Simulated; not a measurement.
# How the conductance of NbN/SiC/TiC changes with thickness

Wanted: T(E), the conductance and its decay constant for NbN/SiC/TiC. The lower electrode is NbN rock salt(111), the upper one TiC rock salt(111); the barrier is SiC zinc blende(111) (whole bilayers). In the first transport cell, after relaxation, the nearest pair of electrode and barrier is N–C at 3.62 Å, at a slant, too long for a bond, at the lower face and C–Si at 2.31 Å, at a slant, at the upper one. A gap without bonds adds to the barrier. All share a net of side 3.125 Å, which strains the lower electrode by +0.0 %, the upper one by +2.1 % and the barrier by +0.9 %, against typed lattice constants near PBE's. The first steps treat the bulk electrodes alone.

Method: PBE DFT, plane waves, PAW files, in the first sound run; inputs show where later runs differ.

### 1. The structure

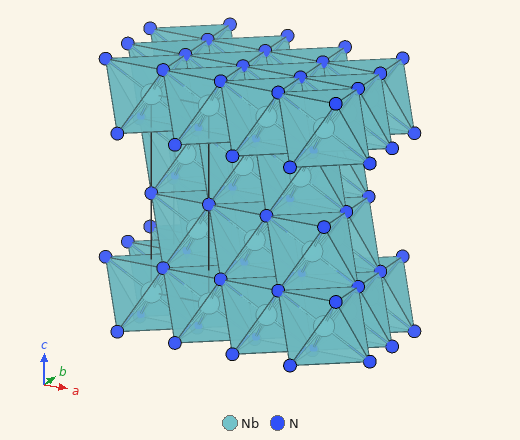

Start, viewed slightly off an axis; niobium teal, nitrogen blue. 3×2×1 cells are drawn. Some periodic images of atoms are drawn too.

Coordinates:

```cif
data_structure
_symmetry_space_group_name_H-M 'P 1'
_symmetry_Int_Tables_number 1
_cell_length_a 3.1250
_cell_length_b 3.1250
_cell_length_c 7.6564
_cell_angle_alpha 90.000
_cell_angle_beta 90.000
_cell_angle_gamma 120.000
_cell_volume 64.75
loop_
_atom_site_label
_atom_site_type_symbol
_atom_site_fract_x
_atom_site_fract_y
_atom_site_fract_z
_atom_site_occupancy
Nb1 Nb 0.00000 0.00000 0.00000 1
N2 N 0.33333 0.66667 0.16667 1
Nb3 Nb 0.66667 0.33333 0.33333 1
N4 N 0.00000 0.00000 0.50000 1
Nb5 Nb 0.33333 0.66667 0.66667 1
N6 N 0.66667 0.33333 0.83333 1
```

### 2. The strained electrode, electrode NbN rock salt(111)

The electrode is held to the junction's net and relaxed along the normal; its spacing is used for the ideal lead layers.

input.yaml

```yaml
crystal:
  lattice:
    - [3.125, 0.0, 0.0]
    - [-1.5625, 2.7063293868, 0.0]
    - [0.0, 0.0, 7.6563709557]
  atoms:
    - { symbol: Nb, position: [0.0, 0.0, 0.0] }
    - { symbol: "N", position: [0.3333333333, 0.6666666667, 0.1666666667] }
    - { symbol: Nb, position: [0.6666666667, 0.3333333333, 0.3333333333] }
    - { symbol: "N", position: [0.0, 0.0, 0.5] }
    - { symbol: Nb, position: [0.3333333333, 0.6666666667, 0.6666666667] }
    - { symbol: "N", position: [0.6666666667, 0.3333333333, 0.8333333333] }
kpoints:
  mp_grid: { grid: [12, 12, 4] }
scf:
  occupations: { method: fermi_dirac, width: 0.1 }
  max_iter: 150
hamiltonian:
  xc: pbe
relax:
  f_tol: 0.01
  max_steps: 40
  cell: { fix: [a, b, angles] }
```

On the command line:

```console
$ dft run input.yaml --threads 4 --pin off --max-ram 12288MiB --backend cpu --events-out ev --progress --plain --runs-dir out
```

Numbers of over 12 decimals in the logs are rounded to 6 here.

Log:

```text
Engine: dft, aarch64-unknown-linux-gnu
Pseudopotentials: kind: paw
Pseudopotential: Nb, paw, valence charge 13, recommended cutoff 420 eV (normal), Nb.paw
Pseudopotential: N, paw, valence charge 5, recommended cutoff 420 eV (normal), N.paw
Functional definition: PBE
  parameter kappa = 0.804
  parameter beta = 0.066725
  exchange = pbe_x(kappa = kappa, mu = beta*pi^2/3)
  correlation = pbe_c(beta = beta)
Crystal: 6 atoms, lattice volume = 64.752 Å³
Basis set: ecut = 420 eV, 1249 PW (Γ), exchange–correlation on 48×48×108 points (8 copies of the dense FFT grid, shifted against one another)
Bands: 33, of which v1, the nominal top of the filled ones, is band 27 counted from 1 (26 counted from 0)
Symmetry: 36 space group operations
Space group: R-3m (ITA 166), of the structure as read, at distance tolerance 4.0e-5 Å
k-points: 69 of 576
Non-local potential: Nb, projectors of the file, l = 0: 3, l = 1: 2, l = 2: 2, l = 3: 1
Non-local potential: N, projectors of the file, l = 0: 2, l = 1: 2, l = 2: 1
PAW form: soft (Blöchl's): semilocal exchange-correlation on the pseudo side does not see the compensation charge
PAW one-centre angular grid: Nb, 590 points (default); XC on 64 Gauss nodes
PAW one-centre angular grid: N, 110 points (default); XC on 64 Gauss nodes
Initial density: superposition of atomic densities (neutral atoms: chi_scale 0, normalization atom), corrected by the library's trained network
Initial wavefunctions: pseudopotential atomic-orbital guess
Functional: x = pbe(κ = 0.804, μ = 0.219515), c = pbe(β = 0.066725)
SCF iter   1: F=—  HF=-14814.680148 eV  |F-HF|=—  |Δ(HF+E_count)|=         —  Δρ=1.96e-3  dr2=9.58e-4  ethr=1.77e-3  ⟨swp⟩=5.3  Hψ=19950  notcnv=0  defer=14
automatic band count: the SCF goes on with 39 bands, as 33 were too few: the levels above may hold too much charge
preconditioner: auto → Kerker (q_TF=auto, 2.647 Å⁻¹)  [metal: Δε(μ)=0.005 eV  Ē_g=10.001 eV  σ=0.100 eV  W_gap=0.01  n_scr=24 (ndim 8)  ℏωp=25.3 eV  f_vac=0.000  D(μ)=2.91/eV (n_scr^D=36)]
SCF iter   2: F=—  HF=-14814.679701 eV  |F-HF|=—  |Δ(HF+E_count)|=   4.47e-4  Δρ=1.24e-3  dr2=5.04e-4  ethr=1.77e-6  ⟨swp⟩=2.0  Hψ=4774  notcnv=0  defer=12
SCF iter   3: F=—  HF=-14814.679955 eV  |F-HF|=—  |Δ(HF+E_count)|=   2.54e-4  Δρ=2.63e-4  dr2=4.00e-5  ethr=9.33e-7  ⟨swp⟩=2.0  Hψ=3482  notcnv=0  defer=12
SCF iter   4: F=—  HF=-14814.679985 eV  |F-HF|=—  |Δ(HF+E_count)|=   2.98e-5  Δρ=1.13e-4  dr2=7.77e-6  ethr=7.40e-8  ⟨swp⟩=2.0  Hψ=2968  notcnv=0  defer=12
iter 5 did not close the SCF: its close was put off for the readings that it lacked (scf_convergence_deferred on its scf_iter line)
SCF iter   5: F=-14814.679985 eV  HF=-14814.679985 eV  |F-HF|=6.32e-9  |Δ(HF+E_count)|=   3.03e-7  Δρ=1.47e-5  dr2=9.90e-8  ethr=1.44e-8  ⟨swp⟩=2.0  Hψ=3352  notcnv=0  defer=12
SCF iter   6: F=-14814.679985 eV  HF=-14814.679985 eV  |F-HF|=5.91e-10  |Δ(HF+E_count)|=   2.93e-8  Δρ=2.23e-6  dr2=1.67e-9  ethr=1.83e-10  ⟨swp⟩=2.1  Hψ=8302  notcnv=0
SCF 1 converged in 6 iterations: F = -14814.679985 eV  dr2 = 1.67e-9
  greatest PAW one-centre occupation: 0.998 electrons in one spin orbital (limit 2), on the Nb atom at site 4 (counted from 0), in its partial waves of l = 0
relax step   1: F+E_penalty+E_count = -14814.67998491 eV  Δ(F+E_penalty+E_count) = +0.000e0 eV  max|allowed force component| = 5.640e-27 eV/Å  Δτ_max = 0.0000 Å  P = +0.476 GPa  Ω = 64.752 Å³  fix = [a, b, alpha, beta, gamma]  reactions: a +0.660, b +0.660 GPa  (6 SCF iters, dr2 threshold 1.00e-7 eV, accepted)
Crystal: 6 atoms, lattice volume = 64.775 Å³
Bands: 39, of which v1, the nominal top of the filled ones, is band 27 counted from 1 (26 counted from 0)
Initial density: handed on by an earlier stage of this run
Initial wavefunctions: those handed on with the density
iter 1 solved again at ethr=1.01e-8 eV; its pass at ethr=3.10e-3 eV (dr2=5.43e-6 eV) is discarded
SCF iter   1: F=—  HF=-14814.679893 eV  |F-HF|=—  |Δ(HF+E_count)|=         —  Δρ=8.61e-5  dr2=5.11e-6  ethr=1.01e-8  ⟨swp⟩=2.2  Hψ=10782  notcnv=0
preconditioner: auto → Kerker (q_TF=auto, 2.647 Å⁻¹)  [metal: Δε(μ)=0.007 eV  Ē_g=9.992 eV  σ=0.100 eV  W_gap=0.02  n_scr=24 (ndim 8)  ℏωp=25.3 eV  f_vac=0.000  D(μ)=2.93/eV (n_scr^D=36)]
SCF iter   2: F=—  HF=-14814.679929 eV  |F-HF|=—  |Δ(HF+E_count)|=   3.62e-5  Δρ=3.98e-5  dr2=1.19e-6  ethr=9.46e-9  ⟨swp⟩=1.4  Hψ=2724  notcnv=0
SCF iter   3: F=—  HF=-14814.679929 eV  |F-HF|=—  |Δ(HF+E_count)|=   3.08e-7  Δρ=8.28e-6  dr2=5.33e-8  ethr=2.21e-9  ⟨swp⟩=2.0  Hψ=2906  notcnv=0
iter 4 did not close the SCF: its close was put off for the readings that it lacked (scf_convergence_deferred on its scf_iter line)
SCF iter   4: F=-14814.679929 eV  HF=-14814.679929 eV  |F-HF|=9.04e-10  |Δ(HF+E_count)|=   1.52e-8  Δρ=1.79e-6  dr2=1.46e-9  ethr=9.86e-11  ⟨swp⟩=2.1  Hψ=3038  notcnv=0
iter 5 did not close the SCF: its close was put off for the readings that it lacked (scf_convergence_deferred on its scf_iter line)
SCF iter   5: F=-14814.679929 eV  HF=-14814.679929 eV  |F-HF|=1.09e-11  |Δ(HF+E_count)|=  2.49e-10  Δρ=2.66e-7  dr2=3.55e-11  ethr=2.70e-12  ⟨swp⟩=2.0  Hψ=3632  notcnv=0
SCF iter   6: F=-14814.679929 eV  HF=-14814.679929 eV  |F-HF|=3.64e-12  |Δ(HF+E_count)|=  7.28e-12  Δρ=4.26e-8  dr2=9.51e-13  ethr=1.00e-12  ⟨swp⟩=1.0  Hψ=5658  notcnv=0
SCF 2 converged in 6 iterations: F = -14814.679929 eV  dr2 = 9.51e-13
relax step   2: F+E_penalty+E_count = -14814.67992884 eV  Δ(F+E_penalty+E_count) = +5.607e-5 eV  max|allowed force component| = 3.323e-27 eV/Å  Δτ_max = 0.0000 Å  P = +0.366 GPa  Ω = 64.775 Å³  energy of the carried Pulay correction = -6.066e-5 eV  fix = [a, b, alpha, beta, gamma]  reactions: a +0.571, b +0.571 GPa  (6 SCF iters, dr2 threshold 2.95e-8 eV, accepted)
Initial wavefunctions: pseudopotential atomic-orbital guess (no wavefunctions were taken with the density)
iter 1 solved again at ethr=1.07e-7 eV; its pass at ethr=3.10e-3 eV (dr2=5.79e-5 eV) is discarded
SCF iter   1: F=—  HF=-14814.679975 eV  |F-HF|=—  |Δ(HF+E_count)|=         —  Δρ=3.43e-6  dr2=9.68e-10  ethr=1.07e-7  ⟨swp⟩=2.8  Hψ=16511  notcnv=0
eigensolver tolerance schedule: the retry pair's looser diagonalisation over-reported the residual by 59768.68 of it (diagonalisation noise at an unbounded share of the residual, at the tolerance the schedule requests for it); recorded, not acted on — ethr = c·dr2/N_el stays at c = 1.0e-1
SCF iter   2: F=—  HF=-14814.680011 eV  |F-HF|=—  |Δ(HF+E_count)|=   3.62e-5  Δρ=1.71e-6  dr2=3.43e-10  ethr=1.79e-12  ⟨swp⟩=3.4  Hψ=6357  notcnv=0
iter 3 did not close the SCF: its close was put off for the readings that it lacked (scf_convergence_deferred on its scf_iter line)
SCF iter   3: F=-14814.680011 eV  HF=-14814.680011 eV  |F-HF|=8.00e-11  |Δ(HF+E_count)|=  5.68e-10  Δρ=5.46e-7  dr2=2.26e-11  ethr=1.00e-12  ⟨swp⟩=2.0  Hψ=3498  notcnv=0
iter 4 did not close the SCF: its close was put off for the readings that it lacked (scf_convergence_deferred on its scf_iter line)
SCF iter   4: F=-14814.680011 eV  HF=-14814.680011 eV  |F-HF|=1.82e-12  |Δ(HF+E_count)|=  8.00e-11  Δρ=1.06e-7  dr2=3.49e-12  ethr=1.00e-12  ⟨swp⟩=1.0  Hψ=2691  notcnv=0
iter 5 did not close the SCF: its close was put off for the readings that it lacked (scf_convergence_deferred on its scf_iter line)
SCF iter   5: F=-14814.680011 eV  HF=-14814.680011 eV  |F-HF|=0.00e0  |Δ(HF+E_count)|=    0.00e0  Δρ=2.80e-8  dr2=1.42e-13  ethr=1.00e-12  ⟨swp⟩=1.0  Hψ=2691  notcnv=0
iter 6 did not close the SCF: its close was put off for the readings that it lacked (scf_convergence_deferred on its scf_iter line)
SCF iter   6: F=-14814.680011 eV  HF=-14814.680011 eV  |F-HF|=1.82e-12  |Δ(HF+E_count)|=  1.82e-12  Δρ=1.58e-8  dr2=1.18e-13  ethr=1.00e-12  ⟨swp⟩=1.0  Hψ=2691  notcnv=0
SCF iter   7: F=-14814.680011 eV  HF=-14814.680011 eV  |F-HF|=3.64e-12  |Δ(HF+E_count)|=  1.82e-12  Δρ=6.43e-9  dr2=1.17e-14  ethr=1.00e-12  ⟨swp⟩=1.7  Hψ=5751  notcnv=0
SCF 3 converged in 7 iterations: F = -14814.680011 eV  dr2 = 1.17e-14
relax step   3: F+E_penalty+E_count = -14814.68001149 eV  Δ(F+E_penalty+E_count) = -8.265e-5 eV  max|allowed force component| = 1.458e-28 eV/Å  Δτ_max = 0.0000 Å  P = +0.367 GPa  Ω = 64.775 Å³  fix = [a, b, alpha, beta, gamma]  reactions: a +0.572, b +0.572 GPa  stress off target by 4.18e-2 GPa on what of the cell is left free  SCF on the basis re-selected at this cell (its energy is not comparable with the rows above)  (7 SCF iters)
basis re-selected at this cell: Δ(F+E_penalty+E_count) = -8.265e-5 eV, ΔP = +0.001 GPa vs the last step (what re-selecting the basis moved, of the pressure what is left beyond the Pulay correction that the steps carried, after the strain that the cell walked since its last selection, with what the two solves' SCF thresholds leave and, on support functions, any second-order correction that the steps lacked; it is no m [...]
SCF converged after 7 iterations
Free energy (F): -14814.680011 eV
Harris-Foulkes:  -14814.680011 eV  (|F-HF|=3.64e-12)
Internal energy: -14814.583386 eV  (E = F + TS)
E sigma→0 (E₀):  -14814.631699 eV
Entropy (-TS):   -0.096625 eV (-16.104 meV/atom)
Fermi energy:    20.171535 eV
--- Per-component energies (eV) ---
  E_band       = -49.767562
  E_kinetic    = 1582.710244
  E_local      = -2205.040013  (includes V_loc(G=0)·N_el)
  E_nonlocal   = 491.198571
  E_hartree    = 665.967950
  E_xc         = -710.862972
  E_vxc        = -873.724768  (∫ρ·V_xc dr)
  E_paw        = -9599.989556  (= ΣΔE_a)
  E_vpaw       = -376.847755  (= ΣTr[D̂ρ^β])
  E_aug_tail   = 0.000261  (compensation charges beyond the density's cutoff)
  E_ewald      = -5038.567871
  E_smearing   = -0.096625  (= −TS)
  E_closure    = -0.000000  (closes the sum)
  Σ components = -14814.680011   (vs F -14814.680011, Δ=0.00e0)
--- Forces (eV/Å), atoms counted from 1 ---
  atom   1  Nb     0.00000000    -0.00000000     0.00000000
  atom   2  N      0.00000000    -0.00000000     0.00000000
  atom   3  Nb     0.00000000    -0.00000000    -0.00000000
  atom   4  N      0.00000000    -0.00000000     0.00000000
  atom   5  Nb     0.00000000    -0.00000000     0.00000000
  atom   6  N     -0.00000000    -0.00000000     0.00000000
  max |Σ_I F_I| component: 4.02e-28 eV/Å
--- Stress (GPa, compression-positive) ---
        0.571661       0.000000       0.000000
        0.000000       0.571661      -0.000000
        0.000000      -0.000000      -0.041823
  P = ⅓ Tr σ = 0.3672 GPa (3.672 kbar)
--- Relaxed structure (2 steps of the walk, 2 accepted, 1 SCFs on fresh bases) ---
  F+E_penalty+E_count = -14814.68001149 eV   max|allowed force component| = 1.458e-28 eV/Å   (the final SCF, on the basis selected at the relaxed cell)
  cell:  # Å, volume = 64.7750 Å³
    - [3.125000, 0, 0]
    - [-1.562500, 2.706329, 0]
    - [0, 0, 7.659084]
  atoms:
    - { symbol: Nb, position: [0, 0, 0] }
    - { symbol: N, position: [0.333333, 0.666667, 0.166667] }
    - { symbol: Nb, position: [0.666667, 0.333333, 0.333333] }
    - { symbol: N, position: [0, 0, 0.500000] }
    - { symbol: Nb, position: [0.333333, 0.666667, 0.666667] }
    - { symbol: N, position: [0.666667, 0.333333, 0.833333] }
```

Elapsed: 6.8 s, on 4 threads of Arm Neoverse V1, shared host; peak memory 0.47 GiB; 24 s of CPU time.

Little changed from the start: no atom moved by 0.005 Å and no cell edge by 0.1 %.

Numbers from this step:

```
free energy  : -14814.6800 eV
Fermi energy : 20.17 eV
pressure     : 0.3672 GPa
```

### 3. The strained electrode, electrode TiC rock salt(111)

System of this step: TiC. The structure is trigonal, space group R-3m (No. 166). Conventional cell: a = 3.125 Å, b = 3.125 Å, c = 7.391 Å, α = 90.00°, β = 90.00°, γ = 120.00°. Nearest to Ti lie 6 C at 2.18 Å. Nearest to C lie 6 Ti at 2.18 Å. Farther neighbours are not listed.

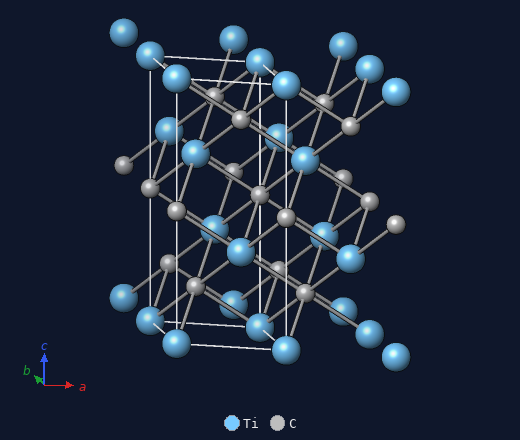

The cell of this step (titanium blue, carbon light grey). Bonds to atoms that aren't drawn are left out. 2×2×1 cells are drawn. Some periodic images of atoms are drawn too.

The electrode is held to the junction's net and relaxed along the normal; its spacing is used for the ideal lead layers.

input.yaml, the sections that differ from step 2:

```yaml
crystal:
  lattice:
    - [3.125, 0.0, 0.0]
    - [-1.5625, 2.7063293868, 0.0]
    - [0.0, 0.0, 7.3913671822]
  atoms:
    - { symbol: Ti, position: [0.0, 0.0, 0.0] }
    - { symbol: C, position: [0.3333333333, 0.6666666667, 0.1666666667] }
    - { symbol: Ti, position: [0.6666666667, 0.3333333333, 0.3333333333] }
    - { symbol: C, position: [0.0, 0.0, 0.5] }
    - { symbol: Ti, position: [0.3333333333, 0.6666666667, 0.6666666667] }
    - { symbol: C, position: [0.6666666667, 0.3333333333, 0.8333333333] }
# kpoints, scf, hamiltonian, relax: as in step 2
```

Log:

```text
[...]
Crystal: 6 atoms, lattice volume = 62.511 Å³
Basis set: ecut = 420 eV, 1237 PW (Γ), exchange–correlation on 48×48×100 points (8 copies of the dense FFT grid, shifted against one another)
Bands: 30, of which v1, the nominal top of the filled ones, is band 24 counted from 1 (23 counted from 0)
Symmetry: 36 space group operations
[...]
k-points: 69 of 576
[...]
SCF iter   1: F=—  HF=-8256.753905 eV  |F-HF|=—  |Δ(HF+E_count)|=         —  Δρ=3.74e-3  dr2=5.80e-3  ethr=1.77e-3  ⟨swp⟩=4.0  Hψ=7770  notcnv=0
[...]
SCF iter   6: F=-8256.752847 eV  HF=-8256.752847 eV  |F-HF|=2.57e-9  |Δ(HF+E_count)|=   1.66e-9  Δρ=7.64e-6  dr2=2.36e-8  ethr=2.08e-10  ⟨swp⟩=4.0  Hψ=6103  notcnv=0
SCF 1 converged in 6 iterations: F = -8256.752847 eV  dr2 = 2.36e-8
[...]
relax step   1: F+E_penalty+E_count = -8256.75284710 eV  Δ(F+E_penalty+E_count) = +0.000e0 eV  max|allowed force component| = 4.750e-26 eV/Å  Δτ_max = 0.0000 Å  P = -5.749 GPa  Ω = 62.511 Å³  fix = [a, b, alpha, beta, gamma]  reactions: a -9.414, b -9.414 GPa  (6 SCF iters, dr2 threshold 1.00e-7 eV, accepted)
Crystal: 6 atoms, lattice volume = 62.811 Å³
[...]
SCF iter   5: F=-8256.753359 eV  HF=-8256.753359 eV  |F-HF|=2.51e-8  |Δ(HF+E_count)|=   1.48e-7  Δρ=9.15e-6  dr2=5.42e-8  ethr=1.25e-9  ⟨swp⟩=4.0  Hψ=6026  notcnv=0
SCF 2 converged in 5 iterations: F = -8256.753359 eV  dr2 = 5.42e-8
relax step   2: F+E_penalty+E_count = -8256.75335892 eV  Δ(F+E_penalty+E_count) = -5.118e-4 eV  max|allowed force component| = 2.945e-25 eV/Å  Δτ_max = 0.0000 Å  P = -6.838 GPa  Ω = 62.811 Å³  energy of the carried Pulay correction = -4.857e-4 eV  fix = [a, b, alpha, beta, gamma]  reactions: a -10.001, b -10.001 GPa  (5 SCF iters, dr2 threshold 6.00e-7 eV, accepted)
Crystal: 6 atoms, lattice volume = 62.738 Å³
[...]
SCF iter   4: F=-8256.753596 eV  HF=-8256.753596 eV  |F-HF|=1.40e-8  |Δ(HF+E_count)|=   7.42e-8  Δρ=9.86e-6  dr2=4.32e-8  ethr=1.25e-9  ⟨swp⟩=4.0  Hψ=5990  notcnv=0
SCF 3 converged in 4 iterations: F = -8256.753596 eV  dr2 = 4.32e-8
relax step   3: F+E_penalty+E_count = -8256.75359577 eV  Δ(F+E_penalty+E_count) = -2.368e-4 eV  max|allowed force component| = 1.198e-25 eV/Å  Δτ_max = 0.0000 Å  P = -6.574 GPa  Ω = 62.738 Å³  energy of the carried Pulay correction = -3.672e-4 eV  fix = [a, b, alpha, beta, gamma]  reactions: a -9.860, b -9.860 GPa  (4 SCF iters, dr2 threshold 6.00e-7 eV, accepted)
[...]
SCF iter   5: F=-8256.753981 eV  HF=-8256.753981 eV  |F-HF|=5.46e-12  |Δ(HF+E_count)|=  8.00e-11  Δρ=1.29e-7  dr2=1.03e-11  ethr=1.00e-12  ⟨swp⟩=4.0  Hψ=6255  notcnv=0
SCF 4 converged in 5 iterations: F = -8256.753981 eV  dr2 = 1.03e-11
relax step   4: F+E_penalty+E_count = -8256.75398092 eV  Δ(F+E_penalty+E_count) = -3.852e-4 eV  max|allowed force component| = 1.188e-25 eV/Å  Δτ_max = 0.0000 Å  P = -6.568 GPa  Ω = 62.738 Å³  fix = [a, b, alpha, beta, gamma]  reactions: a -9.857, b -9.857 GPa  stress off target by 1.11e-2 GPa on what of the cell is left free  SCF on the basis re-selected at this cell (its energy is not comparable with the rows above)  (5 SCF iters)
[...]
SCF converged after 5 iterations
Free energy (F): -8256.753981 eV
[...]
Internal energy: -8256.722704 eV  (E = F + TS)
E sigma→0 (E₀):  -8256.738342 eV
Entropy (-TS):   -0.031277 eV (-5.213 meV/atom)
Fermi energy:    14.233760 eV
[...]
--- Stress (GPa, compression-positive) ---
       -9.856869      -0.000000      -0.000000
       -0.000000      -9.856869      -0.000000
       -0.000000      -0.000000       0.011071
  P = ⅓ Tr σ = -6.5676 GPa (-65.676 kbar)
--- Relaxed structure (3 steps of the walk, 3 accepted, 1 SCFs on fresh bases) ---
[...]
cell:  # Å, volume = 62.7379 Å³
    - [3.125000, 0, 0]
    - [-1.562500, 2.706329, 0]
    - [0, 0, 7.418213]
  atoms:
    - { symbol: Ti, position: [0, 0, 0] }
    - { symbol: C, position: [0.333333, 0.666667, 0.166667] }
    - { symbol: Ti, position: [0.666667, 0.333333, 0.333333] }
    - { symbol: C, position: [0, 0, 0.5] }
    - { symbol: Ti, position: [0.333333, 0.666667, 0.666667] }
    - { symbol: C, position: [0.666667, 0.333333, 0.833333] }
```

Run time: 6.2 s. Hardware: 4 threads; peak memory 0.44 GiB; 23 s of CPU time.

Relaxation path:

| step | energy less that of the first step (eV) | largest force component (eV/Å) | pressure (GPa) | volume (Å³) |
| --- | --- | --- | --- | --- |
| 1 | 0.0000 | 0.0000 | -5.75 | 62.51 |
| 2 | -0.0005 | 0.0000 | -6.84 | 62.81 |
| 3 | -0.0007 | 0.0000 | -6.57 | 62.74 |
| 4* | -0.0011 | 0.0000 | -6.57 | 62.74 |

Relaxation steps marked * repeat the geometry before them on a plane-wave basis chosen anew for their cell, so energy and pressure can jump there.

The run keeps the 36 symmetry operations that it works with, so distortions that break them were not tested.

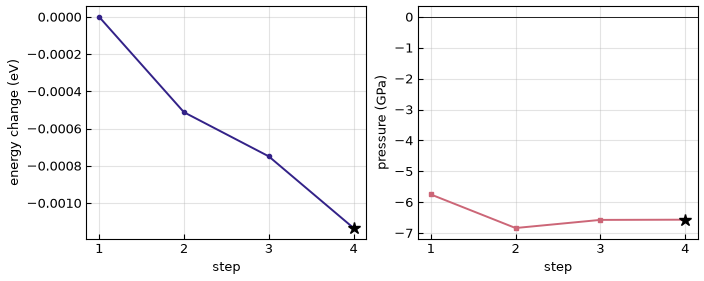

Energy and pressure along the relaxation. Stars mark steps on a basis chosen anew.

| conventional cell, symmetrised | before | after | change |
| --- | --- | --- | --- |
| a (Å) | 3.125 | 3.125 | -0.0 % |
| b (Å) | 3.125 | 3.125 | -0.0 % |
| c (Å) | 7.391 | 7.418 | +0.4 % |
| volume (Å³/atom) | 10.42 | 10.46 | +0.4 % |

Final coordinates:

```cif
data_structure
_symmetry_space_group_name_H-M 'P 1'
_symmetry_Int_Tables_number 1
_cell_length_a 3.1250
_cell_length_b 3.1250
_cell_length_c 7.4182
_cell_angle_alpha 90.000
_cell_angle_beta 90.000
_cell_angle_gamma 120.000
_cell_volume 62.74
loop_
_atom_site_label
_atom_site_type_symbol
_atom_site_fract_x
_atom_site_fract_y
_atom_site_fract_z
_atom_site_occupancy
Ti1 Ti 0.00000 0.00000 0.00000 1
C2 C 0.33333 0.66667 0.16667 1
Ti3 Ti 0.66667 0.33333 0.33333 1
C4 C 0.00000 0.00000 0.50000 1
Ti5 Ti 0.33333 0.66667 0.66667 1
C6 C 0.66667 0.33333 0.83333 1
```

This step gave:

```yaml
free_energy: -8256.7540 eV
fermi_energy: 14.23 eV
pressure: -6.568 GPa
```

The cell grew by 0.4 % in volume.

[end of part 1 of 7]

[Logs are printed without paths, hosts, clocks, repeated set-up lines and the standing remarks that a program may print on its own settings, such as how far it seeks lower states.]

[Hosts, paths, dates, database ids (printed as entryN), source tags and the programs' standing remarks are cut or masked in the printed files.]
